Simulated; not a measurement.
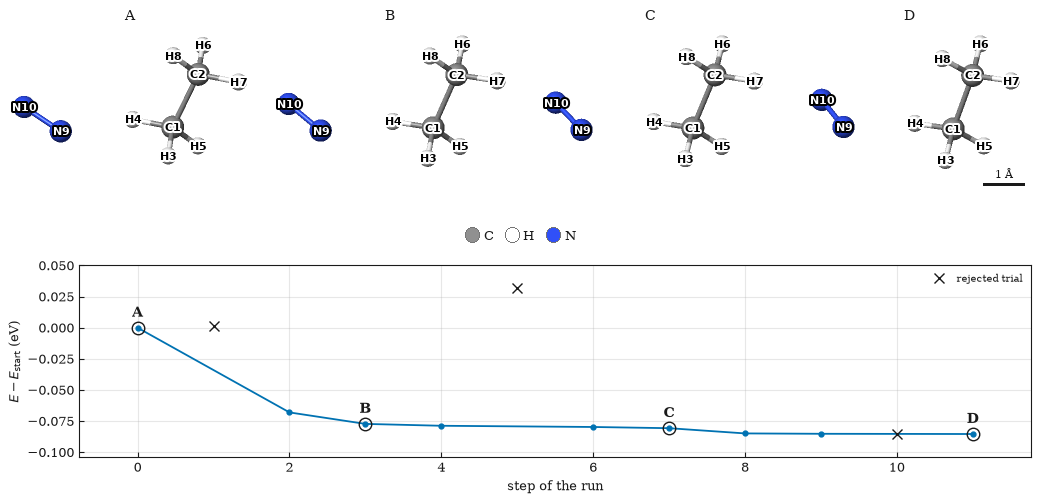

Frames of a relaxation of C$_{2}$H$_{6}$N$_{2}$ (coarse preliminary run), marked on the history of the run. Style: ball-and-stick. Shown at a tilt.

Level of theory: RKS PBE-D4/def2-SVP. (force threshold 0.03 eV/Å; at most 250 steps)

Describe the path.

Answer. The largest move after the best rigid fit is that of N10, 0.49 Å. By element the largest moves are N 0.49 Å, H 0.28 Å, C 0.15 Å. Among the contacts that change: C1–H3 1.087 → 1.110 Å, N9–N10 1.099 → 1.112 Å, C1–C2 1.521 → 1.528 Å. Over 8 accepted moves (11 points after the start) the energy falls by 0.085 eV. The largest force component goes from 1.2 to 0.026 eV/Å. The line search rejected the trial steps at points 1, 5, 10 of the run, counted from 0. The forces were under the threshold at step 4 (counted from 0), but the run went on from there. From step 0 to 3: N9 moves most (0.17 Å), energy −0.077 eV. From step 3 to 7: N10 moves most (0.18 Å), energy −0.003 eV. From step 7 to 11: N10 moves most (0.17 Å), energy −0.005 eV.

```json
{"step": "0", "E − E(0), eV": "0.0000", "largest force component, eV/Å": "1.2111", "note": ""}
{"step": "1", "E − E(0), eV": "0.0013", "largest force component, eV/Å": "2.9230", "note": "rejected"}
{"step": "2", "E − E(0), eV": "-0.0680", "largest force component, eV/Å": "0.7034", "note": ""}
{"step": "3", "E − E(0), eV": "-0.0772", "largest force component, eV/Å": "0.1192", "note": ""}
{"step": "4", "E − E(0), eV": "-0.0787", "largest force component, eV/Å": "0.0238", "note": ""}
{"step": "5", "E − E(0), eV": "0.0317", "largest force component, eV/Å": "4.4007", "note": "rejected"}
{"step": "6", "E − E(0), eV": "-0.0797", "largest force component, eV/Å": "0.6111", "note": ""}
{"step": "7", "E − E(0), eV": "-0.0807", "largest force component, eV/Å": "0.6573", "note": ""}
{"step": "8", "E − E(0), eV": "-0.0849", "largest force component, eV/Å": "0.0149", "note": ""}
{"step": "9", "E − E(0), eV": "-0.0852", "largest force component, eV/Å": "0.0146", "note": ""}
{"step": "10", "E − E(0), eV": "-0.0850", "largest force component, eV/Å": "0.3026", "note": "rejected"}
{"step": "11", "E − E(0), eV": "-0.0854", "largest force component, eV/Å": "0.0260", "note": ""}
```

Limits of the set-up: the start holds two separate molecules, 2.9 Å apart at their closest, whose relative position is a soft coordinate.

Run time: the run behind this (10 atoms in its input) needed 5.5 s on 4 threads of Intel Xeon Platinum 8488C. The command was `dft run in.yaml --threads 4 --pin off --events-out ev --progress --plain --max-ram 9574MiB`. The host was shared, and the program was a development build.
